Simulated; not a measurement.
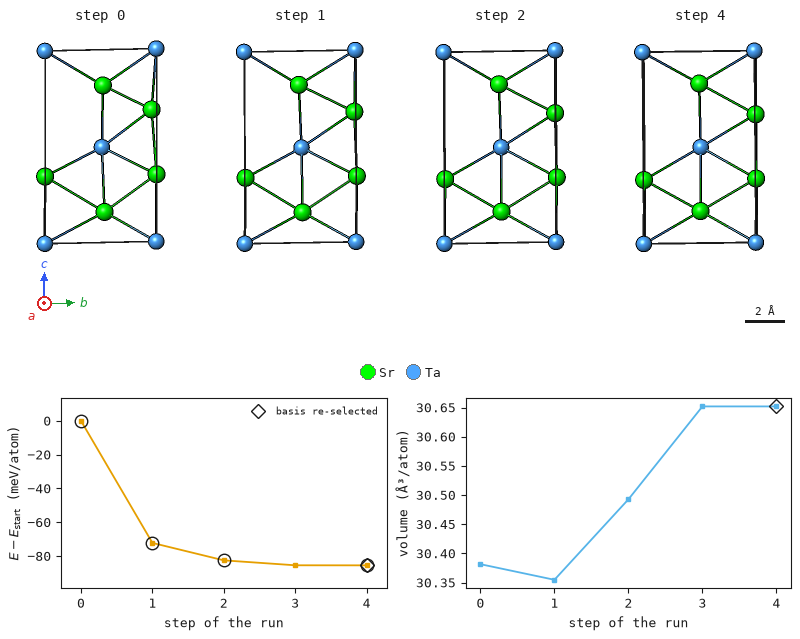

Frames of a relaxation of a crystal of Sr$_{2}$Ta (a generated structure, set up in P1) (coarse preliminary run), marked on the history of the run. The picture is a ball-and-stick view of the cell of the calculation, seen along the a axis.

These are results of an electronic-structure code, DFT PBE, scalar-relativistic, plane waves, PAW, not measurements. Set-up: plane-wave cutoff 420 eV; k-point mesh 8 × 4 × 2; occupations gaussian; smearing width 0.2 eV; no spin polarisation; cell and atoms relaxed; force threshold 0.025 eV/Å; at most 60 steps.

What happens along the run?

The energy falls by 85.5 meV per atom in 3 accepted moves (4 points after the start). Largest force component: 1.5 eV/Å at the start, 0.011 eV/Å at the end. The pressure goes from 1.01 to −0.04 GPa. The SCF was repeated once at an unchanged geometry on a basis and grid sized afresh for the cell, which shifted the energy by less than 0.05 meV per atom at most. The atom that moves furthest relative to the cell is a Sr atom (0.32 Å along [0 3 −1]). Largest moves by element: Sr 0.32 Å, Ta 0.22 Å. The volume changes by +0.9 %, with a 3.087 → 3.113 Å (+0.8 %), b 5.853 → 5.877 Å (+0.4 %), c 10.109 → 10.054 Å (−0.5 %), α 88.8° → 89.7°, β 89.4° → 89.9°, γ 86.5° → 89.4°. Near-neighbour distances that change, for instance: Sr–Sr 2.860 → 3.371 Å, Sr–Ta 4.018 → 3.753 Å, Sr–Sr 3.631 → 3.377 Å, Sr–Ta 3.487 → 3.722 Å. The space group, which depends on the tolerance, stays P1 (No. 1). Energy changes below include the shifts from bases selected anew. From step 0 to 1: Sr atoms move most (0.20 Å), energy −72.2 meV per atom. From step 1 to 2: a Ta atom moves most (0.14 Å), volume +0.5 %, energy −10.3 meV per atom. From step 2 to 4: a Sr atom moves most (0.07 Å), volume +0.5 %, energy −3.0 meV per atom.

Run time: the PBE cell relaxation behind this (6 atoms in its input) took 52 s (wall time) on one thread of Intel Xeon Platinum 8488C (Sapphire Rapids), with a peak memory of 0.56 GiB. The command was `dft run input.yaml --threads 1 --pin off --max-ram 2048MiB --backend cpu --events-out ev --progress --plain --runs-dir out`. The host was shared with other jobs. The program was a development build.
